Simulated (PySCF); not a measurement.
**AgF (SMILES [F][Ag]): M06-L/def2-TZVP (core potential)**

What is the energy change on altering one bond length of AgF at M06-L/def2-TZVP (core potential)? 

The calculation is run with PySCF 2.14.0.

2 further runs of the same task are left out: 2 set aside as unsound or not needed. Runs told in other sessions of the task aren't counted.

## 1. The system as given

AgF: 2 atoms, total charge 0, spin state singlet. As SMILES, `[F][Ag]`. The shape is that of a PBE0-D4/def2-TZVP optimisation.

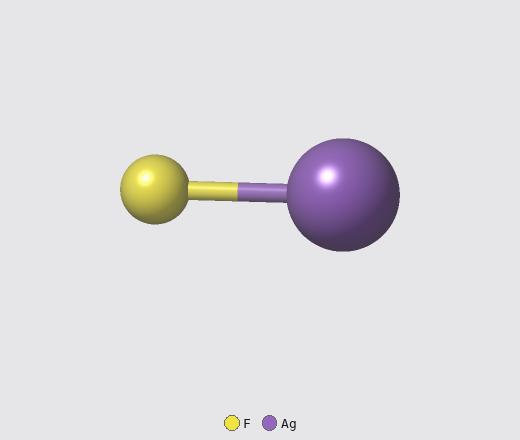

Viewed from a chosen angle; fluorine yellow, silver purple.

## 2. The energy at M06-L/def2-TZVP (core potential)

Input file input.py:

```python
from pyscf import gto, dft

mol = gto.M(
    atom='''
F      0.860000    -0.334300     0.425600
Ag    -0.830500     0.274100    -0.421500
''',
    basis='def2-tzvp',
    charge=0,
    verbose=3,
    max_memory=1860,
    ecp={'Ag': 'def2-svp'},
)

ks = dft.RKS(mol, xc='m06-l')
ks.conv_tol = 1e-10
ks.grids.level = 5
ks.kernel()
if not ks.converged:
    ks = ks.newton().run(ks.mo_coeff, ks.mo_occ)

energy = ks.e_tot
print('E(%s) = %.9f' % ('M06-L', energy))
```

Started as:

```sh
$ OMP_NUM_THREADS=1 python input.py
```

The log of the run:

```text
converged SCF energy = -246.951279907135
E(M06-L) = -246.951279907
```

It took 11 s on 1 thread of Arm Neoverse V2, shared host; peak memory 0.37 GiB.

## 3. The distorted shape, same level

Input file run.py:

```python
from pyscf import gto, dft

mol = gto.Mole()
mol.atom = 'F 1.113589 -0.425565 0.552672; Ag -0.830500 0.274100 -0.421500'
mol.ecp = {'Ag': 'def2-svp'}
mol.verbose = 3
mol.charge = 0
mol.basis = 'def2-tzvp'
mol.max_memory = 1860
mol.build()

mf = dft.RKS(mol)
mf.xc = 'm06-l'
mf.conv_tol = 1e-10
mf.grids.level = 5
mf.kernel()
if not mf.converged:
    mf = mf.newton().run(mf.mo_coeff, mf.mo_occ)

energy = mf.e_tot
print(f'total energy: {energy:.8f} hartree')
```

Started as:

```sh
$ OMP_NUM_THREADS=1 python run.py
```

The log of the run:

```text
converged SCF energy = -246.937479981036
total energy: -246.93747998 hartree
```

Run time: 11 s. Hardware: 1 thread of Arm Neoverse V2, shared host; peak memory 0.38 GiB.

## 4. Results

At M06-L/def2-TZVP (core potential):

| quantity | value |
| --- | --- |
| first shape: total energy | -246.95128 Eh |
| first shape: dipole moment | 5.61 D |
| first shape: HOMO energy | -6.56 eV |
| first shape: LUMO energy | -3.44 eV |
| first shape: HOMO–LUMO gap | 3.12 eV |
| distorted shape: total energy | -246.93748 Eh |
| distorted shape: dipole moment | 6.74 D |
| distorted shape: HOMO energy | -6.14 eV |
| distorted shape: LUMO energy | -3.85 eV |
| distorted shape: HOMO–LUMO gap | 2.29 eV |
| energy change with the F1–Ag2 bond stretched from 1.986 to 2.284 Å | 0.376 eV |

In words: With the F1–Ag2 bond stretched from 1.986 to 2.284 Å the energy rises by 0.38 eV (8.7 kcal/mol). The first shape isn't relaxed at this level, so the change isn't measured from a minimum.
